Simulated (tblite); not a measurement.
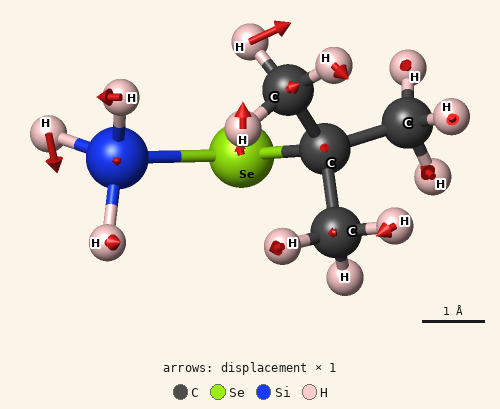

A relaxation of C$_{4}$H$_{12}$SeSi. The starting structure is drawn; red arrows show the displacements, at their true length. The two geometries are superimposed by the best rigid fit.

The picture is a ball-and-stick view, seen face on.

Theory: tblite 0.8.0, GFN2-xTB geometry optimisation, gas phase. 

**Which element moves most?**

Hydrogen: up to 0.77 Å, against 0.26 Å for carbon.

**What happened in the run?**

The energy falls by 0.652 eV in 97 geometry steps. The atom that moves furthest after the best rigid fit is an H atom (0.77 Å). By element the largest moves are H 0.77 Å, C 0.26 Å, Se 0.20 Å, Si 0.14 Å. Near-neighbour distances that change, for instance: C–Se 1.946 → 2.042 Å, C–H 1.126 → 1.089 Å, C–C 1.488 → 1.522 Å, Se–Si 2.285 → 2.266 Å. Bond angles that change, for instance: Se–Si–H 112.6° → 103.4°, C–C–Se 113.3° → 105.6°, C–C–H 105.0° → 111.1°. Among other motions, groups turn about Se–Si by about 25°. Cost: 0.72 s on 1 thread of Arm Neoverse V1 (shared host).
